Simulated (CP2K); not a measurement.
# Core excitations of urea, part 3 of 3

Wanted: line positions and strengths at the O K and C K edges of urea.

CP2K 2026.2; core excitations of urea by linear-response TDDFT with core-valence separation.

So far. Step 8 (Another functional, C K edge): For C2 the rule picks another line of the list in the two runs, so no shift is given. Step 9 (Another basis, O K edge): Against PBEh(45%) in aug-cc-pVDZ, the leading line moves by +0.06 eV, to 528.10 eV. The next line of O4 over the strength cut lies 4.07 eV higher, against 2.87.

## 10. Another basis, C K edge (continued)

Level of this step: core excitations by linear-response TDDFT with core-valence separation, all-electron GAPW, PBEh(45%) (CP2K).

Against PBEh(45%) in aug-cc-pVDZ, the leading line moves by +0.23 eV, to 284.55 eV. The next line of C2 over the strength cut lies 5.91 eV higher, against 4.13.

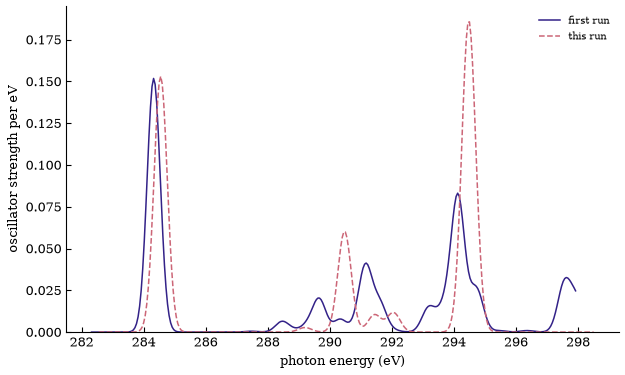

This run beside the first.

## 11. Full TDDFT, O K edge

Changed: the Tamm–Dancoff approximation dropped. The orbitals of the earlier run with this functional and basis are copied in, so most of the SCF is skipped.

File run.inp:

```
&GLOBAL
  PROJECT mol
  RUN_TYPE ENERGY
  PRINT_LEVEL LOW
  PREFERRED_DIAG_LIBRARY SCALAPACK
&END GLOBAL
&FORCE_EVAL
  &DFT
    BASIS_SET_FILE_NAME EMSL_BASIS_SETS
    POTENTIAL_FILE_NAME POTENTIAL
    AUTO_BASIS RI_XAS MEDIUM
    CHARGE 0
    &MGRID
      CUTOFF 300
      REL_CUTOFF 50
      NGRIDS 5
    &END MGRID
    &QS
      METHOD GAPW
    &END QS
    &POISSON
      PERIODIC NONE
      PSOLVER WAVELET
    &END POISSON
    &SCF
      SCF_GUESS RESTART
      EPS_SCF 1.0E-07
      MAX_SCF 60
    &END SCF
    &XC
      &XC_FUNCTIONAL
        &HYB_GGA_XC_PBEH
          _BETA 0.45
        &END HYB_GGA_XC_PBEH
      &END XC_FUNCTIONAL
      &HF
        FRACTION 0.45
        &MEMORY
          MAX_MEMORY 3000
        &END MEMORY
      &END HF
    &END XC
    &XAS_TDP
      &DONOR_STATES
        DEFINE_EXCITED BY_INDEX
        ATOM_LIST 4
        STATE_TYPES 1s
        N_SEARCH 4
        LOCALIZE
      &END DONOR_STATES
      TAMM_DANCOFF F
      N_EXCITED 30
      GRID O 150 200
      &KERNEL
        RI_REGION 3
        &XC_FUNCTIONAL
          &HYB_GGA_XC_PBEH
            _BETA 0.45
          &END HYB_GGA_XC_PBEH
        &END XC_FUNCTIONAL
        &EXACT_EXCHANGE
          FRACTION 0.45
        &END EXACT_EXCHANGE
      &END KERNEL
    &END XAS_TDP
    &LOCALIZE
    &END LOCALIZE
  &END DFT
  &SUBSYS
    &CELL
      ABC 12 12 12
      PERIODIC NONE
    &END CELL
    &TOPOLOGY
      &CENTER_COORDINATES
      &END CENTER_COORDINATES
    &END TOPOLOGY
    &COORD
      N     0.960771   -0.175346    0.691949
      C     0.094750    0.455763   -0.197687
      N    -1.053646   -0.271354   -0.496850
      O     0.322920    1.565492   -0.681050
      H     0.968995   -1.190276    0.719904
      H     1.878069    0.257325    0.728868
      H    -1.765462    0.283788   -0.960289
      H    -1.406397   -0.925392    0.195154
    &END COORD
    &KIND N
      BASIS_SET aug-cc-pVDZ
      POTENTIAL ALL
    &END KIND
    &KIND C
      BASIS_SET aug-cc-pVDZ
      POTENTIAL ALL
    &END KIND
    &KIND O
      BASIS_SET aug-cc-pVDZ
      POTENTIAL ALL
    &END KIND
    &KIND H
      BASIS_SET aug-cc-pVDZ
      POTENTIAL ALL
    &END KIND
  &END SUBSYS
&END FORCE_EVAL
```

Command:

```sh
$ OMP_NUM_THREADS=2 cp2k.psmp -i run.inp -o run.out
```

Numbers of over 12 decimals in the logs are rounded to 6 here.

The program printed:

```text
 [... SCF ...]
 Total energy:                                              -225.069341
 [...]
  # Start of calculations for donor state of type 1s for atom   4 of kind O
    The following localized MO(s) have been associated with the donor state(s)
    based on the overlap with the components of a minimal STO basis:
                                             Spin   MO index     overlap(sum)
                                                1          1          0.99659
    The next best overlap for spin 1 is 0.00000 for MO with index    1
    Mulliken population analysis retricted to the associated MO(s) yields:
                                                  Spin  MO index     charge
                                                     1         1      0.997
    Calculations done:
    First singlet XAS excitation energy (eV):                528.041421
  !===========================================================================!
  !     End of TDDFPT driven X-rays absorption spectroscopy calculations      !
  !===========================================================================!
 ENERGY| Total FORCE_EVAL ( QS ) energy [hartree]           -225.069341
```

Elapsed: 12 s, on 2 threads of Arm Neoverse V1, shared host; peak memory 1.2 GiB; 18 s of CPU time.

Against PBEh(45%) in aug-cc-pVDZ, the leading lines stay where they were.

## 12. The O K edge level by level

| level | exact exchange (%) | O4 (eV) |
| --- | --- | --- |
| PBEh(45%) | 45 | 528.04 |
| PBEh(60%) | 60 | 533.90 |
| PBEh(45%) + GW2X | 45 | 532.88 |

Leading lines.

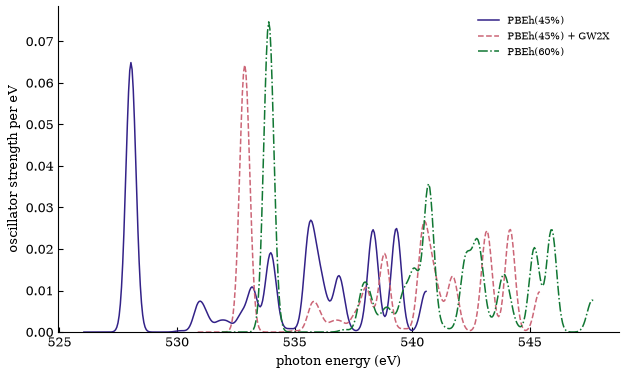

The spectrum at each level.

## 13. The C K edge level by level

| level | exact exchange (%) | C2 (eV) |
| --- | --- | --- |
| PBE | 0 | 273.02* |
| PBEh(45%) | 45 | 284.32 |
| PBEh(45%) + GW2X | 45 | 291.00 |

Leading lines; a star marks one with a weaker line over the strength cut below it.

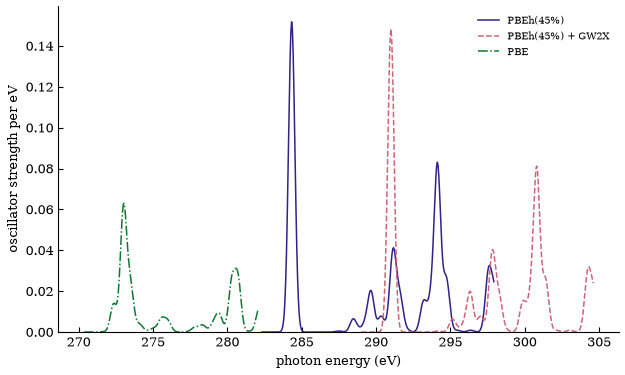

The spectrum at each level.

## 14. Outcome

```json
{
 "O 1s ionisation energy, PBEh(45%) + GW2X": "O4 536.83 eV",
 "C 1s ionisation energy, PBEh(45%) + GW2X": "C2 296.36 eV",
 "O K edge, leading lines, PBEh(45%) + GW2X": "O4 532.88 eV",
 "C K edge, leading lines, PBEh(45%) + GW2X": "C2 291.00 eV"
}
```

At the O K edge the leading line of O4 moves from 528.0 eV (PBEh(45%)) to 533.9 eV (PBEh(60%)); with GW2X it lies at 532.9 eV (PBEh(45%)). Lines are vertical, at one geometry, with no vibrational structure. GW2X ionisation energies and lines can be off by 1 to 2 eV either way, and a good line position may hide errors that cancel. These values hold no scalar relativity, about 0.4 eV for O 1s. Rydberg lines, and the discretised continuum above threshold, depend on the basis and the box.

[Banner, clock and machine lines of the logs are left out without a mark of their own.]

[Logs are printed without paths, hosts, clocks, repeated set-up lines and the standing remarks that a program may print on its own settings, such as how far it seeks lower states.]

[Hosts, paths, dates, database ids (printed as entryN), source tags and the programs' standing remarks are cut or masked in the printed files.]
